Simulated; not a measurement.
**Molecular dynamics, with input and output: GaHCl$_{2}$ (part 1 of 3)**

The run: molecular dynamics of GaHCl$_{2}$. Method and program: RKS B3LYP-D4/def2-SVP.

It belongs to a series of runs on one base structure; here: dynamics from the highest image of the converged band. Figures and captions count atoms from 1; the log counts them from 0 in places.

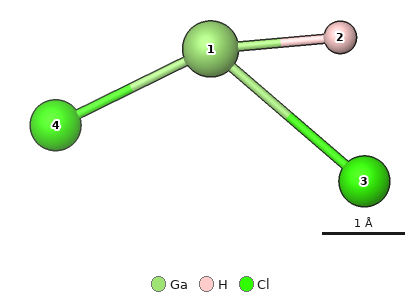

Fig. 1: The structure as given in the input (ball-and-stick view, seen on its broad side; atoms are numbered from 1 in the order of the input). Sticks mark near contacts.

## The input
```yaml
crystal:
  periodic: [false, false, false]
  atoms:
    - { symbol: Ga, position_ang: [-0.306788, 0.0, 0.520625] }
    - { symbol: H, position_ang: [1.000186, 0.0, 1.475562] }
    - { symbol: Cl, position_ang: [2.160674, 0.0, 0.089246] }
    - { symbol: Cl, position_ang: [-1.476571, 0.0, -1.290232] }
basis:
  gaussian: { orbitals: def2-SVP }
hamiltonian:
  xc: b3lyp
  dispersion: d4
md:
  timestep: 0.5
  n_steps: 200
  ensemble: nve
  temperature: 300.0
  initial_velocities: maxwell_boltzmann
  seed: 9847
```

Launch command:
```bash
dft run input.yaml --threads 1 --pin off --max-ram 2048MiB --backend cpu --events-out ev --progress --plain --runs-dir out
```

## The program's output
```
Engine: dft, aarch64-unknown-linux-gnu
Functional definition: B3LYP
  parameter a0 = 0.2
  parameter ax = 0.72
  parameter ac = 0.81
  exchange = (1 - a0 - ax)*slater_x + ax*b88_x + a0*exact_x
  correlation = (1 - ac)*vwn_rpa_c + ac*lyp_c
732 factors; integrals over basis functions are off by at most 3.1e-4 eV
mean field evaluation 1: about -77426.0555 eV, gradient 2.8e1 eV
mean field evaluation 2: about -77418.5800 eV, gradient 6.0e1 eV
mean field evaluation 4: about -77427.8170 eV, gradient 3.1e0 eV
mean field evaluation 8: about -77427.8519 eV, gradient 4.9e-2 eV
mean field evaluation 16: about -77427.8519 eV, gradient 2.0e-5 eV
mean field -77427.85191414 eV, -2845.4210753617 hartree, gradient 2.0e-5 eV, S^2 0.000000; 0 other end points of the search recorded, 0 dependent functions left out
the calculation of the forces begins
reference -77427.85212278 eV, -2845.4210830290 hartree; 33, 33 occupied and 40, 40 virtual orbitals, 732 factors
md step     0: t =     0.00 fs  T =   300.0 K  F+E_penalty+E_count = -77428.01112721 eV  E_kin = 0.077556 eV  conserved = -77427.93357121 eV  (28 SCF iters)
these checks for a lower state are left out or cut short: starts, cluster_reference, orbital_swaps, neighbouring_geometries, increment
732 factors; integrals over basis functions are off by at most 3.1e-4 eV
mean field -77427.85186085 eV, -2845.4210734032 hartree, gradient 1.1e-5 eV, S^2 0.000000; 0 other end points of the search recorded, 0 dependent functions left out
the calculation of the forces begins
reference -77427.85206958 eV, -2845.4210810739 hartree; 33, 33 occupied and 40, 40 virtual orbitals, 732 factors
md step     1: t =     0.50 fs  T =   299.6 K  F+E_penalty+E_count = -77428.01102100 eV  E_kin = 0.077449 eV  conserved = -77427.93357196 eV  (25 SCF iters)
[... from here on the SCF iterations and repeated set-up lines of each step are left out, up to the last step ...]
md step     2: t =     1.00 fs  T =   298.5 K  F+E_penalty+E_count = -77428.01075069 eV  E_kin = 0.077179 eV  conserved = -77427.93357178 eV  (25 SCF iters)
md step     3: t =     1.50 fs  T =   296.9 K  F+E_penalty+E_count = -77428.01032262 eV  E_kin = 0.076752 eV  conserved = -77427.93357063 eV  (25 SCF iters)
md step     4: t =     2.00 fs  T =   294.7 K  F+E_penalty+E_count = -77428.00975878 eV  E_kin = 0.076190 eV  conserved = -77427.93356873 eV  (25 SCF iters)
md step     5: t =     2.50 fs  T =   292.2 K  F+E_penalty+E_count = -77428.00909533 eV  E_kin = 0.075530 eV  conserved = -77427.93356561 eV  (25 SCF iters)
md step     6: t =     3.00 fs  T =   289.4 K  F+E_penalty+E_count = -77428.00838293 eV  E_kin = 0.074821 eV  conserved = -77427.93356192 eV  (25 SCF iters)
md step     7: t =     3.50 fs  T =   286.7 K  F+E_penalty+E_count = -77428.00768286 eV  E_kin = 0.074125 eV  conserved = -77427.93355767 eV  (25 SCF iters)
md step     8: t =     4.00 fs  T =   284.4 K  F+E_penalty+E_count = -77428.00706514 eV  E_kin = 0.073512 eV  conserved = -77427.93355305 eV  (25 SCF iters)
md step     9: t =     4.50 fs  T =   282.6 K  F+E_penalty+E_count = -77428.00660546 eV  E_kin = 0.073057 eV  conserved = -77427.93354820 eV  (25 SCF iters)
md step    10: t =     5.00 fs  T =   281.8 K  F+E_penalty+E_count = -77428.00638253 eV  E_kin = 0.072839 eV  conserved = -77427.93354328 eV  (25 SCF iters)
md step    11: t =     5.50 fs  T =   282.1 K  F+E_penalty+E_count = -77428.00647564 eV  E_kin = 0.072937 eV  conserved = -77427.93353841 eV  (25 SCF iters)
md step    12: t =     6.00 fs  T =   284.0 K  F+E_penalty+E_count = -77428.00696297 eV  E_kin = 0.073429 eV  conserved = -77427.93353363 eV  (25 SCF iters)
md step    13: t =     6.50 fs  T =   287.8 K  F+E_penalty+E_count = -77428.00792080 eV  E_kin = 0.074392 eV  conserved = -77427.93352894 eV  (25 SCF iters)
md step    14: t =     7.00 fs  T =   293.6 K  F+E_penalty+E_count = -77428.00942371 eV  E_kin = 0.075899 eV  conserved = -77427.93352426 eV  (25 SCF iters)
md step    15: t =     7.50 fs  T =   301.8 K  F+E_penalty+E_count = -77428.01154607 eV  E_kin = 0.078027 eV  conserved = -77427.93351946 eV  (25 SCF iters)
md step    16: t =     8.00 fs  T =   312.7 K  F+E_penalty+E_count = -77428.01436323 eV  E_kin = 0.080850 eV  conserved = -77427.93351274 eV  (25 SCF iters)
md step    17: t =     8.50 fs  T =   326.7 K  F+E_penalty+E_count = -77428.01796188 eV  E_kin = 0.084455 eV  conserved = -77427.93350676 eV  (25 SCF iters)
md step    18: t =     9.00 fs  T =   344.0 K  F+E_penalty+E_count = -77428.02243669 eV  E_kin = 0.088937 eV  conserved = -77427.93349962 eV  (31 SCF iters, 3 dispersion substeps)
md step    19: t =     9.50 fs  T =   365.2 K  F+E_penalty+E_count = -77428.02790299 eV  E_kin = 0.094412 eV  conserved = -77427.93349085 eV  (31 SCF iters, 3 dispersion substeps)
md step    20: t =    10.00 fs  T =   390.8 K  F+E_penalty+E_count = -77428.03450306 eV  E_kin = 0.101023 eV  conserved = -77427.93347987 eV  (31 SCF iters, 3 dispersion substeps)
md step    21: t =    10.50 fs  T =   421.4 K  F+E_penalty+E_count = -77428.04241468 eV  E_kin = 0.108948 eV  conserved = -77427.93346633 eV  (27 SCF iters, 3 dispersion substeps)
md step    22: t =    11.00 fs  T =   458.0 K  F+E_penalty+E_count = -77428.05185905 eV  E_kin = 0.118409 eV  conserved = -77427.93344987 eV  (31 SCF iters, 3 dispersion substeps)
md step    23: t =    11.50 fs  T =   501.6 K  F+E_penalty+E_count = -77428.06310743 eV  E_kin = 0.129677 eV  conserved = -77427.93342993 eV  (31 SCF iters, 3 dispersion substeps)
md step    24: t =    12.00 fs  T =   553.5 K  F+E_penalty+E_count = -77428.07648666 eV  E_kin = 0.143080 eV  conserved = -77427.93340663 eV  (31 SCF iters, 3 dispersion substeps)
md step    25: t =    12.50 fs  T =   615.0 K  F+E_penalty+E_count = -77428.09237933 eV  E_kin = 0.158999 eV  conserved = -77427.93338020 eV  (31 SCF iters, 3 dispersion substeps)
md step    26: t =    13.00 fs  T =   688.0 K  F+E_penalty+E_count = -77428.11121974 eV  E_kin = 0.177868 eV  conserved = -77427.93335181 eV  (31 SCF iters, 3 dispersion substeps)
md step    27: t =    13.50 fs  T =   774.2 K  F+E_penalty+E_count = -77428.13348103 eV  E_kin = 0.200158 eV  conserved = -77427.93332271 eV  (31 SCF iters, 3 dispersion substeps)
md step    28: t =    14.00 fs  T =   875.6 K  F+E_penalty+E_count = -77428.15965524 eV  E_kin = 0.226360 eV  conserved = -77427.93329495 eV  (30 SCF iters, 3 dispersion substeps)
md step    29: t =    14.50 fs  T =   993.9 K  F+E_penalty+E_count = -77428.19022393 eV  E_kin = 0.256953 eV  conserved = -77427.93327132 eV  (30 SCF iters, 3 dispersion substeps)
md step    30: t =    15.00 fs  T =  1130.9 K  F+E_penalty+E_count = -77428.22562015 eV  E_kin = 0.292365 eV  conserved = -77427.93325505 eV  (30 SCF iters, 3 dispersion substeps)
md step    31: t =    15.50 fs  T =  1287.8 K  F+E_penalty+E_count = -77428.26618428 eV  E_kin = 0.332935 eV  conserved = -77427.93324966 eV  (30 SCF iters, 3 dispersion substeps)
md step    32: t =    16.00 fs  T =  1465.5 K  F+E_penalty+E_count = -77428.31211662 eV  E_kin = 0.378858 eV  conserved = -77427.93325858 eV  (30 SCF iters, 3 dispersion substeps)
md step    33: t =    16.50 fs  T =  1663.9 K  F+E_penalty+E_count = -77428.36343178 eV  E_kin = 0.430147 eV  conserved = -77427.93328469 eV  (30 SCF iters, 3 dispersion substeps)
md step    34: t =    17.00 fs  T =  1882.2 K  F+E_penalty+E_count = -77428.41992077 eV  E_kin = 0.486591 eV  conserved = -77427.93333004 eV  (30 SCF iters, 3 dispersion substeps)
md step    35: t =    17.50 fs  T =  2118.7 K  F+E_penalty+E_count = -77428.48112577 eV  E_kin = 0.547730 eV  conserved = -77427.93339528 eV  (30 SCF iters, 3 dispersion substeps)
md step    36: t =    18.00 fs  T =  2370.6 K  F+E_penalty+E_count = -77428.54633409 eV  E_kin = 0.612855 eV  conserved = -77427.93347911 eV  (30 SCF iters, 3 dispersion substeps)
md step    37: t =    18.50 fs  T =  2634.3 K  F+E_penalty+E_count = -77428.61459684 eV  E_kin = 0.681018 eV  conserved = -77427.93357851 eV  (30 SCF iters, 3 dispersion substeps)
md step    38: t =    19.00 fs  T =  2905.3 K  F+E_penalty+E_count = -77428.68477069 eV  E_kin = 0.751081 eV  conserved = -77427.93368941 eV  (30 SCF iters, 3 dispersion substeps)
md step    39: t =    19.50 fs  T =  3178.8 K  F+E_penalty+E_count = -77428.75557712 eV  E_kin = 0.821771 eV  conserved = -77427.93380591 eV  (27 SCF iters, 3 dispersion substeps)
md step    40: t =    20.00 fs  T =  3449.5 K  F+E_penalty+E_count = -77428.82568156 eV  E_kin = 0.891760 eV  conserved = -77427.93392118 eV  (30 SCF iters, 3 dispersion substeps)
md step    41: t =    20.50 fs  T =  3712.5 K  F+E_penalty+E_count = -77428.89378409 eV  E_kin = 0.959756 eV  conserved = -77427.93402856 eV  (30 SCF iters, 3 dispersion substeps)
md step    42: t =    21.00 fs  T =  3963.3 K  F+E_penalty+E_count = -77428.95870709 eV  E_kin = 1.024582 eV  conserved = -77427.93412519 eV  (30 SCF iters, 3 dispersion substeps)
md step    43: t =    21.50 fs  T =  4197.9 K  F+E_penalty+E_count = -77429.01945134 eV  E_kin = 1.085247 eV  conserved = -77427.93420438 eV  (30 SCF iters, 3 dispersion substeps)
md step    44: t =    22.00 fs  T =  4413.5 K  F+E_penalty+E_count = -77429.07525061 eV  E_kin = 1.140985 eV  conserved = -77427.93426550 eV  (30 SCF iters, 3 dispersion substeps)
md step    45: t =    22.50 fs  T =  4608.1 K  F+E_penalty+E_count = -77429.12559193 eV  E_kin = 1.191284 eV  conserved = -77427.93430752 eV  (28 SCF iters, 3 dispersion substeps)
md step    46: t =    23.00 fs  T =  4780.6 K  F+E_penalty+E_count = -77429.17022124 eV  E_kin = 1.235890 eV  conserved = -77427.93433139 eV  (28 SCF iters, 3 dispersion substeps)
md step    47: t =    23.50 fs  T =  4931.1 K  F+E_penalty+E_count = -77429.20912673 eV  E_kin = 1.274788 eV  conserved = -77427.93433865 eV  (29 SCF iters, 3 dispersion substeps)
md step    48: t =    24.00 fs  T =  5060.2 K  F+E_penalty+E_count = -77429.24250702 eV  E_kin = 1.308173 eV  conserved = -77427.93433371 eV  (29 SCF iters, 3 dispersion substeps)
md step    49: t =    24.50 fs  T =  5169.4 K  F+E_penalty+E_count = -77429.27071978 eV  E_kin = 1.336401 eV  conserved = -77427.93431832 eV  (28 SCF iters, 3 dispersion substeps)
md step    50: t =    25.00 fs  T =  5260.5 K  F+E_penalty+E_count = -77429.29424292 eV  E_kin = 1.359947 eV  conserved = -77427.93429608 eV  (27 SCF iters, 3 dispersion substeps)
md step    51: t =    25.50 fs  T =  5335.6 K  F+E_penalty+E_count = -77429.31362424 eV  E_kin = 1.379354 eV  conserved = -77427.93426978 eV  (27 SCF iters, 3 dispersion substeps)
md step    52: t =    26.00 fs  T =  5396.8 K  F+E_penalty+E_count = -77429.32943594 eV  E_kin = 1.395194 eV  conserved = -77427.93424234 eV  (27 SCF iters, 3 dispersion substeps)
md step    53: t =    26.50 fs  T =  5446.5 K  F+E_penalty+E_count = -77429.34223636 eV  E_kin = 1.408020 eV  conserved = -77427.93421637 eV  (27 SCF iters, 3 dispersion substeps)
md step    54: t =    27.00 fs  T =  5486.4 K  F+E_penalty+E_count = -77429.35253550 eV  E_kin = 1.418342 eV  conserved = -77427.93419307 eV  (27 SCF iters, 3 dispersion substeps)
md step    55: t =    27.50 fs  T =  5518.3 K  F+E_penalty+E_count = -77429.36077379 eV  E_kin = 1.426600 eV  conserved = -77427.93417353 eV  (27 SCF iters, 3 dispersion substeps)
md step    56: t =    28.00 fs  T =  5543.7 K  F+E_penalty+E_count = -77429.36730535 eV  E_kin = 1.433146 eV  conserved = -77427.93415919 eV  (27 SCF iters, 3 dispersion substeps)
md step    57: t =    28.50 fs  T =  5563.3 K  F+E_penalty+E_count = -77429.37238226 eV  E_kin = 1.438232 eV  conserved = -77427.93415049 eV  (27 SCF iters, 3 dispersion substeps)
md step    58: t =    29.00 fs  T =  5577.9 K  F+E_penalty+E_count = -77429.37615085 eV  E_kin = 1.442004 eV  conserved = -77427.93414717 eV  (27 SCF iters, 3 dispersion substeps)
md step    59: t =    29.50 fs  T =  5587.6 K  F+E_penalty+E_count = -77429.37865292 eV  E_kin = 1.444503 eV  conserved = -77427.93414982 eV  (24 SCF iters, 3 dispersion substeps)
md step    60: t =    30.00 fs  T =  5592.1 K  F+E_penalty+E_count = -77429.37982361 eV  E_kin = 1.445666 eV  conserved = -77427.93415768 eV  (27 SCF iters, 3 dispersion substeps)
md step    61: t =    30.50 fs  T =  5590.8 K  F+E_penalty+E_count = -77429.37949804 eV  E_kin = 1.445328 eV  conserved = -77427.93417020 eV  (27 SCF iters, 3 dispersion substeps)
md step    62: t =    31.00 fs  T =  5582.7 K  F+E_penalty+E_count = -77429.37742050 eV  E_kin = 1.443233 eV  conserved = -77427.93418712 eV  (27 SCF iters, 3 dispersion substeps)
md step    63: t =    31.50 fs  T =  5566.5 K  F+E_penalty+E_count = -77429.37325237 eV  E_kin = 1.439045 eV  conserved = -77427.93420698 eV  (27 SCF iters, 3 dispersion substeps)
md step    64: t =    32.00 fs  T =  5540.6 K  F+E_penalty+E_count = -77429.36658849 eV  E_kin = 1.432360 eV  conserved = -77427.93422848 eV  (27 SCF iters, 3 dispersion substeps)
md step    65: t =    32.50 fs  T =  5503.4 K  F+E_penalty+E_count = -77429.35697802 eV  E_kin = 1.422728 eV  conserved = -77427.93425027 eV  (27 SCF iters, 3 dispersion substeps)
md step    66: t =    33.00 fs  T =  5452.9 K  F+E_penalty+E_count = -77429.34394806 eV  E_kin = 1.409678 eV  conserved = -77427.93427009 eV  (27 SCF iters, 3 dispersion substeps)
md step    67: t =    33.50 fs  T =  5387.4 K  F+E_penalty+E_count = -77429.32703523 eV  E_kin = 1.392750 eV  conserved = -77427.93428556 eV  (27 SCF iters, 3 dispersion substeps)
md step    68: t =    34.00 fs  T =  5305.3 K  F+E_penalty+E_count = -77429.30582420 eV  E_kin = 1.371530 eV  conserved = -77427.93429413 eV  (27 SCF iters, 3 dispersion substeps)
md step    69: t =    34.50 fs  T =  5205.4 K  F+E_penalty+E_count = -77429.27999052 eV  E_kin = 1.345698 eV  conserved = -77427.93429260 eV  (27 SCF iters, 3 dispersion substeps)
md step    70: t =    35.00 fs  T =  5086.9 K  F+E_penalty+E_count = -77429.24934625 eV  E_kin = 1.315068 eV  conserved = -77427.93427862 eV  (27 SCF iters, 3 dispersion substeps)
md step    71: t =    35.50 fs  T =  4949.8 K  F+E_penalty+E_count = -77429.21388217 eV  E_kin = 1.279633 eV  conserved = -77427.93424924 eV  (27 SCF iters, 3 dispersion substeps)
md step    72: t =    36.00 fs  T =  4795.0 K  F+E_penalty+E_count = -77429.17381301 eV  E_kin = 1.239611 eV  conserved = -77427.93420222 eV  (27 SCF iters, 3 dispersion substeps)
md step    73: t =    36.50 fs  T =  4624.3 K  F+E_penalty+E_count = -77429.12961571 eV  E_kin = 1.195479 eV  conserved = -77427.93413719 eV  (27 SCF iters, 3 dispersion substeps)
md step    74: t =    37.00 fs  T =  4440.6 K  F+E_penalty+E_count = -77429.08204452 eV  E_kin = 1.147991 eV  conserved = -77427.93405318 eV  (27 SCF iters, 3 dispersion substeps)
md step    75: t =    37.50 fs  T =  4248.0 K  F+E_penalty+E_count = -77429.03214157 eV  E_kin = 1.098188 eV  conserved = -77427.93395315 eV  (27 SCF iters, 3 dispersion substeps)
md step    76: t =    38.00 fs  T =  4051.5 K  F+E_penalty+E_count = -77428.98122509 eV  E_kin = 1.047386 eV  conserved = -77427.93383885 eV  (27 SCF iters, 3 dispersion substeps)
md step    77: t =    38.50 fs  T =  3857.1 K  F+E_penalty+E_count = -77428.93085434 eV  E_kin = 0.997138 eV  conserved = -77427.93371590 eV  (25 SCF iters, 3 dispersion substeps)
md step    78: t =    39.00 fs  T =  3671.5 K  F+E_penalty+E_count = -77428.88275493 eV  E_kin = 0.949165 eV  conserved = -77427.93359017 eV  (27 SCF iters, 3 dispersion substeps)
md step    79: t =    39.50 fs  T =  3501.7 K  F+E_penalty+E_count = -77428.83873304 eV  E_kin = 0.905265 eV  conserved = -77427.93346787 eV  (27 SCF iters, 3 dispersion substeps)
md step    80: t =    40.00 fs  T =  3354.5 K  F+E_penalty+E_count = -77428.80057262 eV  E_kin = 0.867215 eV  conserved = -77427.93335729 eV  (27 SCF iters, 3 dispersion substeps)
md step    81: t =    40.50 fs  T =  3236.3 K  F+E_penalty+E_count = -77428.76990721 eV  E_kin = 0.836640 eV  conserved = -77427.93326757 eV  (27 SCF iters, 3 dispersion substeps)
md step    82: t =    41.00 fs  T =  3152.1 K  F+E_penalty+E_count = -77428.74808422 eV  E_kin = 0.814879 eV  conserved = -77427.93320515 eV  (27 SCF iters, 3 dispersion substeps)
md step    83: t =    41.50 fs  T =  3105.7 K  F+E_penalty+E_count = -77428.73605318 eV  E_kin = 0.802878 eV  conserved = -77427.93317475 eV  (27 SCF iters, 3 dispersion substeps)
md step    84: t =    42.00 fs  T =  3098.8 K  F+E_penalty+E_count = -77428.73428872 eV  E_kin = 0.801110 eV  conserved = -77427.93317839 eV  (27 SCF iters, 3 dispersion substeps)
md step    85: t =    42.50 fs  T =  3131.5 K  F+E_penalty+E_count = -77428.74275943 eV  E_kin = 0.809545 eV  conserved = -77427.93321397 eV  (27 SCF iters, 3 dispersion substeps)
md step    86: t =    43.00 fs  T =  3201.6 K  F+E_penalty+E_count = -77428.76095040 eV  E_kin = 0.827673 eV  conserved = -77427.93327731 eV  (27 SCF iters, 3 dispersion substeps)
md step    87: t =    43.50 fs  T =  3305.6 K  F+E_penalty+E_count = -77428.78792838 eV  E_kin = 0.854567 eV  conserved = -77427.93336184 eV  (27 SCF iters, 3 dispersion substeps)
md step    88: t =    44.00 fs  T =  3438.7 K  F+E_penalty+E_count = -77428.82244072 eV  E_kin = 0.888980 eV  conserved = -77427.93346068 eV  (27 SCF iters, 3 dispersion substeps)
md step    89: t =    44.50 fs  T =  3595.3 K  F+E_penalty+E_count = -77428.86302652 eV  E_kin = 0.929459 eV  conserved = -77427.93356775 eV  (27 SCF iters, 3 dispersion substeps)
md step    90: t =    45.00 fs  T =  3769.3 K  F+E_penalty+E_count = -77428.90812166 eV  E_kin = 0.974445 eV  conserved = -77427.93367706 eV  (27 SCF iters, 3 dispersion substeps)
md step    91: t =    45.50 fs  T =  3954.7 K  F+E_penalty+E_count = -77428.95615173 eV  E_kin = 1.022368 eV  conserved = -77427.93378393 eV  (27 SCF iters, 3 dispersion substeps)
md step    92: t =    46.00 fs  T =  4145.6 K  F+E_penalty+E_count = -77429.00560639 eV  E_kin = 1.071722 eV  conserved = -77427.93388446 eV  (27 SCF iters, 3 dispersion substeps)
md step    93: t =    46.50 fs  T =  4336.7 K  F+E_penalty+E_count = -77429.05509375 eV  E_kin = 1.121117 eV  conserved = -77427.93397703 eV  (27 SCF iters, 3 dispersion substeps)
md step    94: t =    47.00 fs  T =  4523.1 K  F+E_penalty+E_count = -77429.10336675 eV  E_kin = 1.169306 eV  conserved = -77427.93406091 eV  (27 SCF iters, 3 dispersion substeps)
md step    95: t =    47.50 fs  T =  4700.6 K  F+E_penalty+E_count = -77429.14933591 eV  E_kin = 1.215200 eV  conserved = -77427.93413626 eV  (27 SCF iters, 3 dispersion substeps)
md step    96: t =    48.00 fs  T =  4865.7 K  F+E_penalty+E_count = -77429.19207589 eV  E_kin = 1.257877 eV  conserved = -77427.93419865 eV  (25 SCF iters, 3 dispersion substeps)
md step    97: t =    48.50 fs  T =  5015.5 K  F+E_penalty+E_count = -77429.23084547 eV  E_kin = 1.296596 eV  conserved = -77427.93424974 eV  (27 SCF iters, 3 dispersion substeps)
md step    98: t =    49.00 fs  T =  5147.7 K  F+E_penalty+E_count = -77429.26507815 eV  E_kin = 1.330789 eV  conserved = -77427.93428936 eV  (27 SCF iters, 3 dispersion substeps)
md step    99: t =    49.50 fs  T =  5260.9 K  F+E_penalty+E_count = -77429.29437498 eV  E_kin = 1.360056 eV  conserved = -77427.93431909 eV  (27 SCF iters, 3 dispersion substeps)
md step   100: t =    50.00 fs  T =  5354.1 K  F+E_penalty+E_count = -77429.31848639 eV  E_kin = 1.384147 eV  conserved = -77427.93433910 eV  (27 SCF iters, 3 dispersion substeps)
md step   101: t =    50.50 fs  T =  5426.8 K  F+E_penalty+E_count = -77429.33729878 eV  E_kin = 1.402948 eV  conserved = -77427.93435042 eV  (27 SCF iters, 3 dispersion substeps)
md step   102: t =    51.00 fs  T =  5479.1 K  F+E_penalty+E_count = -77429.35081883 eV  E_kin = 1.416464 eV  conserved = -77427.93435518 eV  (27 SCF iters, 3 dispersion substeps)
md step   103: t =    51.50 fs  T =  5511.4 K  F+E_penalty+E_count = -77429.35914909 eV  E_kin = 1.424796 eV  conserved = -77427.93435328 eV  (27 SCF iters, 3 dispersion substeps)
md step   104: t =    52.00 fs  T =  5524.2 K  F+E_penalty+E_count = -77429.36246692 eV  E_kin = 1.428119 eV  conserved = -77427.93434743 eV  (27 SCF iters, 3 dispersion substeps)
md step   105: t =    52.50 fs  T =  5518.6 K  F+E_penalty+E_count = -77429.36099632 eV  E_kin = 1.426658 eV  conserved = -77427.93433784 eV  (27 SCF iters, 3 dispersion substeps)
```

Timing: the B3LYP-D4/def2-SVP dynamics run behind this (4 atoms in its input) took 8.9 min of wall time on one thread of Arm Neoverse V2, with a peak memory of 0.14 GiB. The host was shared, so the time is rough. The program was a development build.
